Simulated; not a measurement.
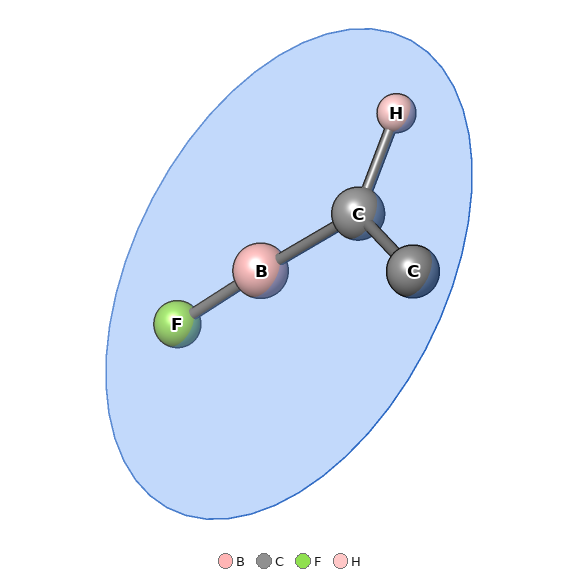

All proper rotation axes (lines) and mirror planes (discs) of the structure are drawn in. Atoms fade into the background with distance from the viewer. State: charge +1, singlet. The computed structure is the end point of a PBE-D4/def2-SVP optimisation. No frequency run is at hand to confirm it as a minimum.

Name the symmetry elements and the point group.

It has 1 mirror plane. Point group Cs. The group has 2 operations. The geometry is achiral, and symmetry allows a dipole moment.

The run behind this (5 atoms in its input) took 6 s of wall time on 2 threads of Intel Xeon 6975P-C. The host was shared, and the program was a development build.
